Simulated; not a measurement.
# Amorphous Ga₃Ge₃Te₃₄: distribution of bond angles

Amorphous Ga₃Ge₃Te₃₄ at 5.55 g/cm³. 120 atoms were held at 1400 K for 1.5 ps with the machine-learned potential MACE-MP-0b2 and cooled to 300 K within 9.9 ps, which gives the atoms little time to settle. After that the atoms were relaxed with PBE in the fixed cell. The density was set from the start.

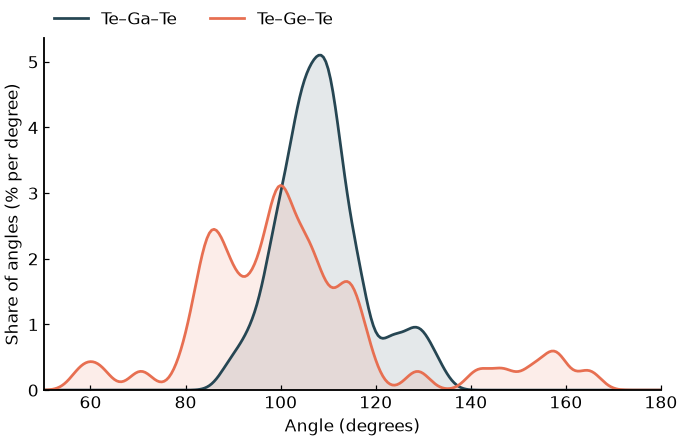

The Te–Ga–Te angles average 108.7° with a standard deviation of 9.2°; 8 of the 9 Ga atoms have four neighbours and 1 three, counted to 3.1 Å. The Te–Ge–Te angles average 103.2° with a standard deviation of 22.0°; 5 of the 9 Ge atoms have four neighbours, 2 three and 2 five, counted to 3.4 Å. The curves are smoothed by 2.5°.

Unless a measurement is named, the values are calculated.

Measured cost: 28 min on 8 threads of Arm Neoverse V1, shared host (relaxation of atoms, PBE, Ga3Ge3Te34, 120 atoms, k-mesh 1×1×1, cutoff 420 eV).
